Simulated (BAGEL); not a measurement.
# One shape, several levels: C2H5S (SMILES [CH2]SC)

Wanted: a comparison of 3 runs (UHF/3-21G, UHF/6-31G*, ROHF/def2-SVPD) of C2H5S. 

The calculation is run with BAGEL 1.2.2.

## Step 1: The system as given

The species is C2H5S (8 atoms), meant as a doublet with charge 0. SMILES: `[CH2]SC`. One bond was lengthened or shortened from a relaxed shape.

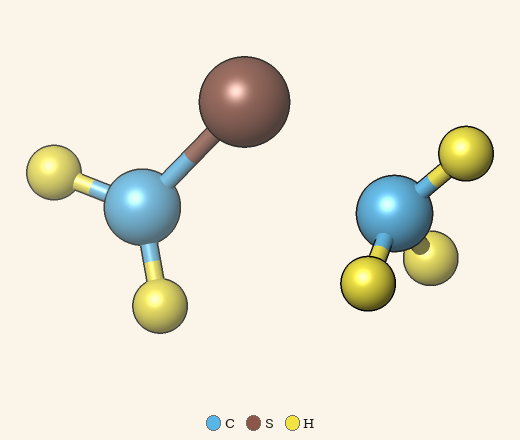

The structure, seen from a chosen angle (carbon blue, sulfur brown, hydrogen yellow).

## Step 2: The energy at UHF/3-21G (density fitting with qzvpp-jkfit) (run 1)

input.json reads:

```json
{ "bagel": [

{
  "title": "molecule",
  "basis": "3-21g",
  "df_basis": "qzvpp-jkfit",
  "angstrom": true,
  "geometry": [
    { "atom": "C", "xyz": [      -0.737566,       1.331368,      -0.834081 ] },
    { "atom": "S", "xyz": [       0.873434,       0.846468,      -0.628981 ] },
    { "atom": "C", "xyz": [       0.650100,      -0.872700,       0.489300 ] },
    { "atom": "H", "xyz": [      -1.543366,       0.844868,      -0.303581 ] },
    { "atom": "H", "xyz": [      -0.918466,       2.218968,      -1.422081 ] },
    { "atom": "H", "xyz": [       0.157500,      -0.650800,       1.437000 ] },
    { "atom": "H", "xyz": [       1.649000,      -1.260500,       0.688000 ] },
    { "atom": "H", "xyz": [       0.077800,      -1.617600,      -0.064800 ] }
  ]
},

{
  "title": "uhf",
  "nopen": 1
},

{
  "title": "print",
  "file": "orbitals.molden",
  "orbitals": true
}

]}
```

Started as:

```
BAGEL_NUM_THREADS=1 BAGEL input.json > input.out
```

Output:

```text
* using 1 threads per process

  ===============================================================
  ===============================================================

  *** Geometry ***

  { "atom" : "C", "xyz" : [     -1.393798,      2.515921,     -1.576185 ] },
  { "atom" : "S", "xyz" : [      1.650551,      1.599593,     -1.188602 ] },
  { "atom" : "C", "xyz" : [      1.228511,     -1.649164,      0.924643 ] },
  { "atom" : "H", "xyz" : [     -2.916539,      1.596569,     -0.573685 ] },
  { "atom" : "H", "xyz" : [     -1.735649,      4.193242,     -2.687344 ] },
  { "atom" : "H", "xyz" : [      0.297632,     -1.229834,      2.715536 ] },
  { "atom" : "H", "xyz" : [      3.116158,     -2.382000,      1.300132 ] },
  { "atom" : "H", "xyz" : [      0.147021,     -3.056821,     -0.122454 ] },

  Number of auxiliary basis functions:      368

  Since a DF basis is specified, we compute 2- and 3-index integrals:
    o Being stored without compression. Storage requirement is 0.005 GB

  Number of basis functions:       41
  Number of electrons      :       33

    * METHOD: MOLECULE                             0.11

  *** Open-shell HF ***

  === Nuclear Repulsion ===
    99.1622481274

      * DIIS with orbital gradients will be used.

  === UHF iteration (3-21g) ===
      0       -473.64958402          0.02963607           0.02
      1       -473.69149722          0.00911410           0.02
      2       -473.69816458          0.00403102           0.02
      3       -473.69997899          0.00175828           0.02
      4       -473.70111998          0.00070146           0.02
      5       -473.70142363          0.00017877           0.02
      6       -473.70143994          0.00004169           0.02
      7       -473.70144330          0.00001188           0.02
      8       -473.70144454          0.00000513           0.02
      9       -473.70144502          0.00000288           0.02
     10       -473.70144528          0.00000179           0.02
     11       -473.70144540          0.00000103           0.02
     12       -473.70144547          0.00000058           0.02
     13       -473.70144550          0.00000028           0.02
     14       -473.70144552          0.00000021           0.02
     15       -473.70144553          0.00000017           0.02
     16       -473.70144555          0.00000007           0.02
     17       -473.70144555          0.00000004           0.02
     18       -473.70144555          0.00000002           0.02
     19       -473.70144555          0.00000001           0.02
    * SCF iteration converged.

    * S^2 (UHF) is 0.7638

    * Permanent dipole moment:
           (    0.449375,     0.520211,    -0.417340) a.u.

    * METHOD: UHF                                  0.52

    * METHOD: PRINT                                0.00

  ===============================================================
```

It took 1 s on 1 thread of Intel Xeon 6975P-C (Granite Rapids), shared host; peak memory 0.08 GiB.

## Step 3: The energy at UHF/6-31G(d) (density fitting with qzvpp-jkfit, spherical functions) (run 2)

job.json reads:

```json
{ "bagel" : [

{
  "title" : "molecule",
  "basis" : "6-31gs.json",
  "df_basis" : "qzvpp-jkfit",
  "angstrom" : "true",
  "geometry" : [
    { "atom" : "C", "xyz" : [   -0.737566,    1.331368,   -0.834081 ] },
    { "atom" : "S", "xyz" : [    0.873434,    0.846468,   -0.628981 ] },
    { "atom" : "C", "xyz" : [    0.650100,   -0.872700,    0.489300 ] },
    { "atom" : "H", "xyz" : [   -1.543366,    0.844868,   -0.303581 ] },
    { "atom" : "H", "xyz" : [   -0.918466,    2.218968,   -1.422081 ] },
    { "atom" : "H", "xyz" : [    0.157500,   -0.650800,    1.437000 ] },
    { "atom" : "H", "xyz" : [    1.649000,   -1.260500,    0.688000 ] },
    { "atom" : "H", "xyz" : [    0.077800,   -1.617600,   -0.064800 ] }
  ]
},
{
  "title" : "uhf",
  "nopen" : 1
},
{
  "title" : "print",
  "file" : "orbitals.molden",
  "orbitals" : "true"
}

]}
```

The basis set 6-31G* is read from a file made from the Basis Set Exchange's data (not shown).

Started as:

```
BAGEL_NUM_THREADS=1 BAGEL job.json > job.out
```

Output:

```text
* using 1 threads per process

  ===============================================================
  ===============================================================

  *** Geometry ***

  { "atom" : "C", "xyz" : [     -1.393798,      2.515921,     -1.576185 ] },
  { "atom" : "S", "xyz" : [      1.650551,      1.599593,     -1.188602 ] },
  { "atom" : "C", "xyz" : [      1.228511,     -1.649164,      0.924643 ] },
  { "atom" : "H", "xyz" : [     -2.916539,      1.596569,     -0.573685 ] },
  { "atom" : "H", "xyz" : [     -1.735649,      4.193242,     -2.687344 ] },
  { "atom" : "H", "xyz" : [      0.297632,     -1.229834,      2.715536 ] },
  { "atom" : "H", "xyz" : [      3.116158,     -2.382000,      1.300132 ] },
  { "atom" : "H", "xyz" : [      0.147021,     -3.056821,     -0.122454 ] },

  Number of auxiliary basis functions:      368

  Since a DF basis is specified, we compute 2- and 3-index integrals:
    o Being stored without compression. Storage requirement is 0.009 GB

  Number of basis functions:       56
  Number of electrons      :       33

    * METHOD: MOLECULE                             0.15

  *** Open-shell HF ***

  === Nuclear Repulsion ===
    99.1622481274

      * DIIS with orbital gradients will be used.

  === UHF iteration (6-31gs.json) ===
      0       -476.00369871          0.02826845           0.05
      1       -476.06858603          0.01115744           0.05
      2       -476.08015479          0.00497755           0.05
      3       -476.08345029          0.00165833           0.05
      4       -476.08485458          0.00066296           0.05
      5       -476.08533536          0.00013407           0.05
      6       -476.08535610          0.00004611           0.05
      7       -476.08535896          0.00001384           0.05
      8       -476.08536032          0.00000514           0.05
      9       -476.08536073          0.00000276           0.05
     10       -476.08536093          0.00000166           0.05
     11       -476.08536107          0.00000082           0.05
     12       -476.08536113          0.00000040           0.04
     13       -476.08536116          0.00000022           0.04
     14       -476.08536118          0.00000016           0.04
     15       -476.08536119          0.00000013           0.04
     16       -476.08536120          0.00000010           0.04
     17       -476.08536121          0.00000008           0.04
     18       -476.08536122          0.00000005           0.04
     19       -476.08536122          0.00000002           0.04
     20       -476.08536122          0.00000001           0.04
     21       -476.08536122          0.00000001           0.04
    * SCF iteration converged.

    * S^2 (UHF) is 0.7656

    * Permanent dipole moment:
           (    0.396814,     0.478443,    -0.378236) a.u.

    * METHOD: UHF                                  1.06

    * METHOD: PRINT                                0.00

  ===============================================================
```

Run time: 1.6 s. Hardware: 1 thread of Intel Xeon 6975P-C (Granite Rapids), shared host; peak memory 0.08 GiB.

## Step 4: The energy at ROHF/def2-SVPD (density fitting with qzvpp-jkfit) (run 3)

input.json reads:

```json
{ "bagel" : [

{
  "title" : "molecule",
  "basis" : "def2-svpd.json",
  "df_basis" : "qzvpp-jkfit",
  "angstrom" : true,
  "geometry" : [
    { "atom" : "C", "xyz" : [      -0.737566,       1.331368,      -0.834081 ] },
    { "atom" : "S", "xyz" : [       0.873434,       0.846468,      -0.628981 ] },
    { "atom" : "C", "xyz" : [       0.650100,      -0.872700,       0.489300 ] },
    { "atom" : "H", "xyz" : [      -1.543366,       0.844868,      -0.303581 ] },
    { "atom" : "H", "xyz" : [      -0.918466,       2.218968,      -1.422081 ] },
    { "atom" : "H", "xyz" : [       0.157500,      -0.650800,       1.437000 ] },
    { "atom" : "H", "xyz" : [       1.649000,      -1.260500,       0.688000 ] },
    { "atom" : "H", "xyz" : [       0.077800,      -1.617600,      -0.064800 ] }
  ]
},

{
  "title" : "rohf",
  "charge" : 0,
  "nopen" : 1
},

{
  "title" : "print",
  "file" : "orbitals.molden",
  "orbitals" : true
}

]}
```

The basis set def2-SVPD is read from a file made from the Basis Set Exchange's data (not shown).

Started as:

```
BAGEL_NUM_THREADS=1 BAGEL input.json > input.out
```

Output:

```text
* using 1 threads per process

  ===============================================================
  ===============================================================

  *** Geometry ***

  { "atom" : "C", "xyz" : [     -1.393798,      2.515921,     -1.576185 ] },
  { "atom" : "S", "xyz" : [      1.650551,      1.599593,     -1.188602 ] },
  { "atom" : "C", "xyz" : [      1.228511,     -1.649164,      0.924643 ] },
  { "atom" : "H", "xyz" : [     -2.916539,      1.596569,     -0.573685 ] },
  { "atom" : "H", "xyz" : [     -1.735649,      4.193242,     -2.687344 ] },
  { "atom" : "H", "xyz" : [      0.297632,     -1.229834,      2.715536 ] },
  { "atom" : "H", "xyz" : [      3.116158,     -2.382000,      1.300132 ] },
  { "atom" : "H", "xyz" : [      0.147021,     -3.056821,     -0.122454 ] },

  Number of auxiliary basis functions:      368

  Since a DF basis is specified, we compute 2- and 3-index integrals:
    o Being stored without compression. Storage requirement is 0.034 GB

  Number of basis functions:      107
  Number of electrons      :       33

    * METHOD: MOLECULE                             0.21

  *** Open-shell HF ***

  === Nuclear Repulsion ===
    99.1622481274

      * DIIS with orbital gradients will be used.

  === ROHF iteration (def2-svpd.json) ===
      0       -475.80702509          0.02434542           0.10
      1       -475.89936116          0.01248567           0.10
      2       -475.91728138          0.00590448           0.09
      3       -475.92362248          0.00159751           0.10
      4       -475.92514182          0.00065653           0.09
      5       -475.92572217          0.00038212           0.09
      6       -475.92591100          0.00008164           0.09
      7       -475.92608712          0.00003495           0.09
      8       -475.92610286          0.00001598           0.09
      9       -475.92610280          0.00000555           0.09
     10       -475.92610310          0.00000201           0.09
     11       -475.92610431          0.00000088           0.09
     12       -475.92610435          0.00000042           0.09
     13       -475.92610453          0.00000019           0.10
     14       -475.92610454          0.00000006           0.13
     15       -475.92610456          0.00000003           0.13
     16       -475.92610456          0.00000001           0.11
     17       -475.92610456          0.00000001           0.09
    * SCF iteration converged.

    * S^2 (ROHF) is 0.7500

    * Permanent dipole moment:
           (    0.370926,     0.493796,    -0.383871) a.u.

    * METHOD: ROHF                                 1.91

    * METHOD: PRINT                                0.01

  ===============================================================
```

Run time: 2.5 s. Hardware: 1 thread of Intel Xeon 6975P-C (Granite Rapids), shared host; peak memory 0.11 GiB.

## Step 5: All runs side by side

```tsv
run	level	energy (Eh)	dipole moment (D)	⟨S²⟩	wall time
1	UHF/3-21G (density fitting with qzvpp-jkfit)	-473.701446	2.04	0.764	1 s
2	UHF/6-31G* (density fitting with qzvpp-jkfit, spherical functions)	-476.085361	1.85	0.766	1.6 s
3	ROHF/def2-SVPD (density fitting with qzvpp-jkfit)	-475.926105	1.85	0.750	2.5 s
```

## Step 6: What came out

```
            quantity          value
 run 3: total energy  -475.92610 Eh
run 3: dipole moment         1.85 D
         run 3: ⟨S²⟩          0.750
```

**Reading.** The dipole moment (its size) runs from 1.85 D (ROHF/def2-SVPD) to 2.04 D (UHF/3-21G). The two ends differ in method and basis. All runs together took 5.1 s, the longest 2.5 s.
